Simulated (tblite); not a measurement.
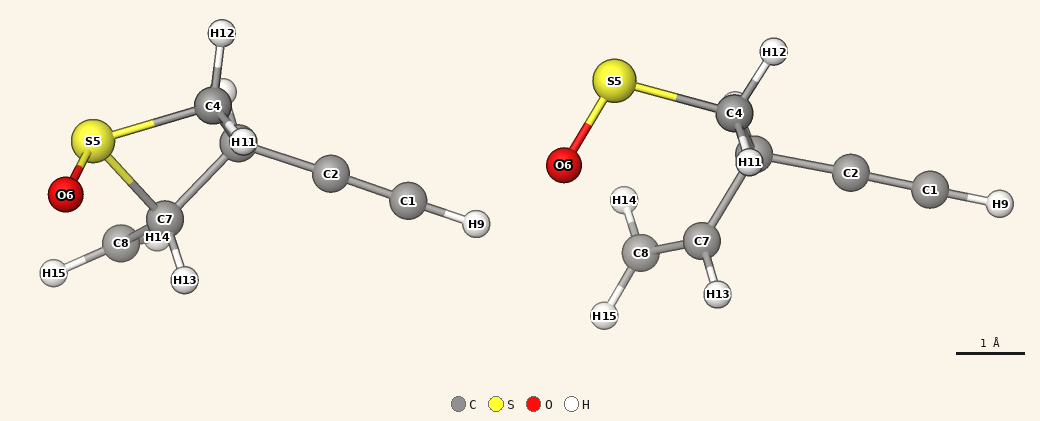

Two geometries of C6H7OS (multiplicity 2), drawn at one scale. One is the start of a relaxation, the other its converged end. Style: ball-and-stick. Shown from a free direction.

These are results of GFN2-xTB geometry optimisation, gas phase in tblite, not measurements. 

Question: Which of the two is the end point?

Answer: The right one is the relaxed one. The largest moves after the best rigid fit, 1.00 Å, are those of S and H atoms. Largest moves by element: H 1.00 Å, S 0.99 Å, O 0.73 Å, C 0.48 Å. Near-neighbour distances that change, for instance: C–S 1.878 → 3.204 Å, C–S 2.784 → 3.715 Å, C–S 2.407 → 2.793 Å, C–C 1.469 → 1.318 Å. Bonds break, among them: C–S (1.88 → 3.20 Å). Bond angles that change, for instance: C–C–S 88.9° → 111.3°, C–C–C 93.0° → 110.8°, C–C–H 111.7° → 121.1°. Groups turn about C–S by about 50°, C–C by about 30°. After 120 geometry steps the energy has fallen by 1.102 eV.

The GFN2-xTB geometry optimisation behind this (15 atoms in its input) took 0.84 s of wall time on one thread of Arm Neoverse V1, with a peak memory of 0.18 GiB. The host was shared with other jobs.
